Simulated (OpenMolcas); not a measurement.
# HS (SMILES [SH]): a chain of runs

Aim: the energy (UHF/pcseg-0), then a single-point energy (CASSCF(3,3)/pcseg-0), then a single-point energy (CASPT2(3,3)/pcseg-0), then the energy (SC-NEVPT2(3,3)/pcseg-0), then a single-point energy (MRCI(3,3)/pcseg-0) of HS. 

The results are computed with OpenMolcas 26.06.

2 further runs of the same task are left out: 2 set aside as unsound or not needed.

## (1) Starting point

HS has 2 atoms, charge 0, and is taken as a doublet. SMILES: `[SH]`. The S1–H2 distance was set to 2.691 Å, away from the relaxed value.

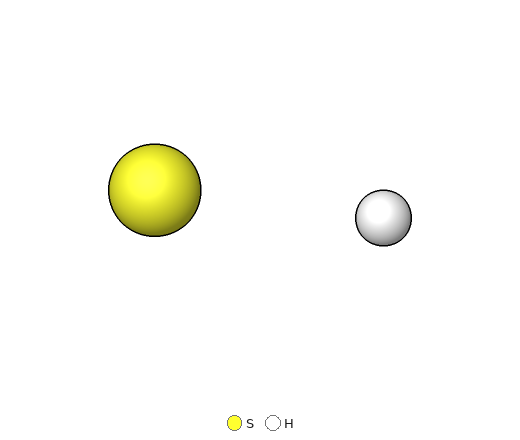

The structure, seen from a chosen angle (sulfur yellow, hydrogen white).

## (2) A single-point energy at UHF/pcseg-0 (run 1)

Contents of step1.inp:

```
&GATEWAY
 BasLib
 $CurrDir
 Coord
 2
 angstrom
 S        1.723693      -0.563434       0.886387
 H       -0.574560       0.187810      -0.295460
 Basis
 pcseg-0
 Group
 NoSym

&SEWARD

&SCF
 UHF
 Spin
 2
 Scramble
 0.25
 PrOrbitals
 1 1
```

The basis set pcseg-0 is read from a file made from the Basis Set Exchange's data (not shown).

The run is started by

```bash
export MOLCAS_MEM=1860
pymolcas step1.inp > step1.log
```

Log:

```text
--- Start Module: gateway ---
[...]
--- Stop Module: gateway /rc=_RC_ALL_IS_WELL_ ---
--- Start Module: seward ---
[...]
      Basis functions           15
--- Stop Module: seward /rc=_RC_ALL_IS_WELL_ ---
--- Start Module: scf ---
[...]
       Convergence after  15 Iterations
[...]
::    Total SCF energy                               -397.5069320814
[...]
      Total spin, S                                     0.8916767824
[...]
      Total electronic charge=   17.000000
      Total            charge=   -0.000000
[...]
      Dipole Moment (debye):
      Origin of the operator (angstrom)=    1.6535   -0.5405    0.8503
                   X= -1.0192E-02               Y=  3.3311E-03               Z= -5.2409E-03           Total=  1.1934E-02
      Quadrupole Moment (debye*angstrom):
[...]
--- Stop Module: scf /rc=_RC_ALL_IS_WELL_ ---
[...]
```

Run time: 1.8 s. Hardware: 1 thread of Arm Neoverse V1, shared host; peak memory 0.37 GiB.

## (3) The energy at CASSCF(3,3)/pcseg-0 (run 2)

Contents of step2.input:

```
&gateway
  baslib
  $CurrDir
  coord
  2
  angstrom
  S        1.723693      -0.563434       0.886387
  H       -0.574560       0.187810      -0.295460
  basis
  pcseg-0
  group
  NoSym

&seward

&rasscf
  fileorb
  $CurrDir/step1.UnaOrb
  spin
  2
  nactel
  3 0 0
  inactive
  7
  ras2
  3
  orblisting
  Nothing
```

The basis set pcseg-0 is read from a file made from the Basis Set Exchange's data (not shown).

The run is started by

```bash
export MOLCAS_MEM=1860
pymolcas step2.input > step2.log
```

Log:

```text
--- Start Module: gateway ---
[...]
--- Stop Module: gateway /rc=_RC_ALL_IS_WELL_ ---
--- Start Module: seward ---
[...]
      Basis functions           15
--- Stop Module: seward /rc=_RC_ALL_IS_WELL_ ---
--- Start Module: rasscf ---
[...]
      Number of active orbitals                  3
[...]
      Spin quantum number                      0.5
[...]
      Active orbitals                            3
[...]
      Number of CSFs                             8
[...]
      Number of root(s) required                 1
[...]
      Convergence after  7 iterations
[...]
      printout of CI-coefficients larger than  0.05 for root  1
      energy=    -397.512057
      conf/sym  111     Coeff  Weight
             1  2u0  -0.79607 0.63372
             4  udu  -0.31891 0.10170
             6  uud  -0.18412 0.03390
             8  0u2  -0.48028 0.23067
      Natural orbitals and occupation numbers for root  1
      sym 1:   1.403053   1.000000   0.596947
      ************************************************************************************************************************
      *                                                    Final results                                                     *
[...]
::    RASSCF root number  1 Total energy:   -397.51205719
[...]
      Total electronic charge=   17.000000
      Total            charge=   -0.000000
[...]
      Dipole Moment (debye):
      Origin of the operator (angstrom)=    1.6535   -0.5405    0.8503
                   X= -2.1272E-02               Y=  6.9548E-03               Z= -1.0937E-02           Total=  2.4909E-02
      Quadrupole Moment (debye*angstrom):
[...]
--- Stop Module: rasscf /rc=_RC_ALL_IS_WELL_ ---
[...]
```

Run time: 1.7 s. Hardware: 1 thread of Arm Neoverse V1, shared host; peak memory 0.37 GiB.

## (4) A single-point energy at CASPT2(3,3)/pcseg-0 (run 3)

Contents of step3.input:

```
* HS CASPT2

&GATEWAY
  BasLib=$CurrDir
  Coord
  2
  angstrom
  S        1.723693      -0.563434       0.886387
  H       -0.574560       0.187810      -0.295460
  Basis=pcseg-0
  Group=NoSym

&SEWARD

&RASSCF
  FileOrb=$CurrDir/step2.RasOrb
  Spin=2
  Nactel=3 0 0
  Inactive=7
  Ras2=3
  OrbListing=Nothing

&CASPT2
  Imaginary=0.1
  Frozen=5
```

The basis set pcseg-0 is read from a file made from the Basis Set Exchange's data (not shown).

The run is started by

```bash
export MOLCAS_MEM=1860
pymolcas step3.input > step3.log
```

Log:

```text
--- Start Module: gateway ---
[...]
--- Stop Module: gateway /rc=_RC_ALL_IS_WELL_ ---
[...]
      Basis functions           15
[...]
--- Start Module: rasscf ---
[...]
      Number of active orbitals                  3
[...]
      Spin quantum number                      0.5
[...]
      Active orbitals                            3
[...]
      Number of CSFs                             8
[...]
      Number of root(s) required                 1
[...]
      Convergence after  4 iterations
[...]
      printout of CI-coefficients larger than  0.05 for root  1
      energy=    -397.512057
      conf/sym  111     Coeff  Weight
             1  2u0  -0.79607 0.63372
             4  udu  -0.31891 0.10170
             6  uud  -0.18412 0.03390
             8  0u2  -0.48028 0.23067
      Natural orbitals and occupation numbers for root  1
      sym 1:   1.403052   1.000000   0.596948
      ************************************************************************************************************************
      *                                                    Final results                                                     *
[...]
::    RASSCF root number  1 Total energy:   -397.51205719
[...]
      Total electronic charge=   17.000000
      Total            charge=   -0.000000
[...]
      Dipole Moment (debye):
      Origin of the operator (angstrom)=    1.6535   -0.5405    0.8503
                   X= -2.1328E-02               Y=  6.9736E-03               Z= -1.0967E-02           Total=  2.4976E-02
      Quadrupole Moment (debye*angstrom):
[...]
--- Stop Module: rasscf /rc=_RC_ALL_IS_WELL_ ---
--- Start Module: caspt2 ---
[...]
 ###    WARNING: User changed nr of frozen orbitals.                         ###
 ###############################################################################
[...]
      E2 (Variational):          -0.0221935493
      Total energy:            -397.5342507411
[...]
      Reference weight:           0.99177
[...]
::    CASPT2 Root  1     Total energy:   -397.53425074
[...]
--- Stop Module: caspt2 /rc=_RC_ALL_IS_WELL_ ---
[...]
```

It took 1.8 s on 1 thread of Arm Neoverse V1, shared host; peak memory 0.37 GiB.

## (5) A single-point energy at SC-NEVPT2(3,3)/pcseg-0 (run 4)

Contents of step4.input:

```
* HS NEVPT2
&GATEWAY
BASLIB=$CurrDir
COORD
2
angstrom
S        1.723693      -0.563434       0.886387
H       -0.574560       0.187810      -0.295460
BASIS=pcseg-0
GROUP=NoSym
&SEWARD
&RASSCF
FILEORB=$CurrDir/step2.RasOrb
SPIN=2
NACTEL=3 0 0
INACTIVE=7
RAS2=3
ORBLISTING=Nothing
&CASPT2
SC-NEVPT2
FROZEN=5
```

The basis set pcseg-0 is read from a file made from the Basis Set Exchange's data (not shown).

The run is started by

```bash
export MOLCAS_MEM=1860
pymolcas step4.input > step4.log
```

Log:

```text
--- Start Module: gateway ---
[...]
--- Stop Module: gateway /rc=_RC_ALL_IS_WELL_ ---
[...]
      Basis functions           15
[...]
--- Start Module: rasscf ---
[...]
      Number of active orbitals                  3
[...]
      Spin quantum number                      0.5
[...]
      Active orbitals                            3
[...]
      Number of CSFs                             8
[...]
      Number of root(s) required                 1
[...]
      Convergence after  4 iterations
[...]
      printout of CI-coefficients larger than  0.05 for root  1
      energy=    -397.512057
      conf/sym  111     Coeff  Weight
             1  2u0  -0.79607 0.63372
             4  udu  -0.31891 0.10170
             6  uud  -0.18412 0.03390
             8  0u2  -0.48028 0.23067
      Natural orbitals and occupation numbers for root  1
      sym 1:   1.403052   1.000000   0.596948
      ************************************************************************************************************************
      *                                                    Final results                                                     *
[...]
::    RASSCF root number  1 Total energy:   -397.51205719
[...]
      Total electronic charge=   17.000000
      Total            charge=   -0.000000
[...]
      Dipole Moment (debye):
      Origin of the operator (angstrom)=    1.6535   -0.5405    0.8503
                   X= -2.1328E-02               Y=  6.9736E-03               Z= -1.0967E-02           Total=  2.4976E-02
      Quadrupole Moment (debye*angstrom):
[...]
--- Stop Module: rasscf /rc=_RC_ALL_IS_WELL_ ---
--- Start Module: caspt2 ---
[...]
 ###    WARNING: User changed nr of frozen orbitals.                         ###
 ###############################################################################
[...]
      E2 (Variational):          -0.0214074123
[...]
      E2 (Variational):          -0.0213983326
      Total energy:            -397.5334555243
[...]
      Reference weight:           0.99244
[...]
::    SC-NEVPT2 Root  1     Total energy:   -397.53345552
[...]
--- Stop Module: caspt2 /rc=_RC_ALL_IS_WELL_ ---
[...]
```

Run time: 1.7 s. Hardware: 1 thread of Arm Neoverse V1, shared host; peak memory 0.37 GiB.

## (6) A single-point energy at MRCI(3,3)/pcseg-0 (run 5)

Contents of step5.inp:

```
* HS MRCI

&gateway
 baslib
 $CurrDir
 coord
 2
 angstrom
 S        1.723693      -0.563434       0.886387
 H       -0.574560       0.187810      -0.295460
 basis
 pcseg-0
 group
 NoSym

&seward

&rasscf
 fileorb
 $CurrDir/step2.RasOrb
 spin
 2
 nactel
 3 0 0
 inactive
 7
 ras2
 3
 orblisting
 Nothing

&motra
 lumorb
 frozen
 5

&guga
 electrons
 7
 spin
 2
 inactive
 2
 active
 3
 ciall
 1

&mrci
 sdci
```

The basis set pcseg-0 is read from a file made from the Basis Set Exchange's data (not shown).

The run is started by

```bash
export MOLCAS_MEM=1860
pymolcas step5.inp > step5.log
```

Log:

```text
--- Start Module: gateway ---
[...]
--- Stop Module: gateway /rc=_RC_ALL_IS_WELL_ ---
[...]
      Basis functions           15
[...]
      Number of active orbitals                  3
[...]
      Spin quantum number                      0.5
[...]
      Active orbitals                            3
[...]
      Number of CSFs                             8
[...]
      Number of root(s) required                 1
[...]
      Convergence after  4 iterations
[...]
      printout of CI-coefficients larger than  0.05 for root  1
      energy=    -397.512057
      conf/sym  111     Coeff  Weight
             1  2u0  -0.79607 0.63372
             4  udu  -0.31891 0.10170
             6  uud  -0.18412 0.03390
             8  0u2  -0.48028 0.23067
      Natural orbitals and occupation numbers for root  1
      sym 1:   1.403052   1.000000   0.596948
      ************************************************************************************************************************
      *                                                    Final results                                                     *
[...]
::    RASSCF root number  1 Total energy:   -397.51205719
[...]
      Dipole Moment (debye):
      Origin of the operator (angstrom)=    1.6535   -0.5405    0.8503
                   X= -2.1328E-02               Y=  6.9736E-03               Z= -1.0967E-02           Total=  2.4976E-02
      Quadrupole Moment (debye*angstrom):
[...]
      *** WARNING: Default frozen orbitals is overwritten by user input.
      *** Default values:   5
[...]
--- Start Module: guga ---
[...]
--- Stop Module: guga /rc=_RC_ALL_IS_WELL_ ---
--- Start Module: mrci ---
[...]
       (But an ACPF correction will be computed)
       USE THE DEFAULT ACPF G-VALUE GFAC=  0.28571428571428570
[...]
                      CI ENERGY:  -397.53885052
[...]
                ACPF CORRECTION:    -0.00023461
[...]
      Total electronic charge=   17.000000
      Total            charge=    0.000000
[...]
     ACPF CORRECTION:     -0.00023461
[...]
  CI State   1     Total energy:   -397.53885052     QDav:     -0.00032961     QACPF:     -0.00023461
[...]
--- Stop Module: mrci /rc=_RC_ALL_IS_WELL_ ---
[...]
```

Run time: 1.8 s. Hardware: 1 thread of Arm Neoverse V1, shared host; peak memory 0.37 GiB.

## (7) Results

| quantity | value |
| --- | --- |
| run 1, UHF/pcseg-0: total energy | -397.50693 Eh |
| run 1, UHF/pcseg-0: dipole moment | 0.01 D |
| run 1, UHF/pcseg-0: HOMO energy (highest over α and β) | -9.95 eV |
| run 1, UHF/pcseg-0: LUMO energy (lowest over α and β) | 0.65 eV |
| run 1, UHF/pcseg-0: ⟨S²⟩ | 1.687 |
| run 2, CASSCF(3,3)/pcseg-0: total energy | -397.51206 Eh |
| run 2, CASSCF(3,3)/pcseg-0: dipole moment (CASSCF density) | 0.02 D |
| run 3, CASPT2(3,3)/pcseg-0: total energy | -397.53425 Eh |
| run 3, CASPT2(3,3)/pcseg-0: dipole moment (CASSCF density) | 0.02 D |
| run 4, SC-NEVPT2(3,3)/pcseg-0: total energy | -397.53346 Eh |
| run 4, SC-NEVPT2(3,3)/pcseg-0: dipole moment (CASSCF density) | 0.02 D |
| run 5, MRCI(3,3)/pcseg-0: total energy | -397.53885 Eh |
| run 5, MRCI(3,3)/pcseg-0: dipole moment (CASSCF density) | 0.02 D |

In words: ⟨S²⟩ (run 1, UHF/pcseg-0) is 1.69 where a pure doublet has 0.75: the reference is spin-contaminated.
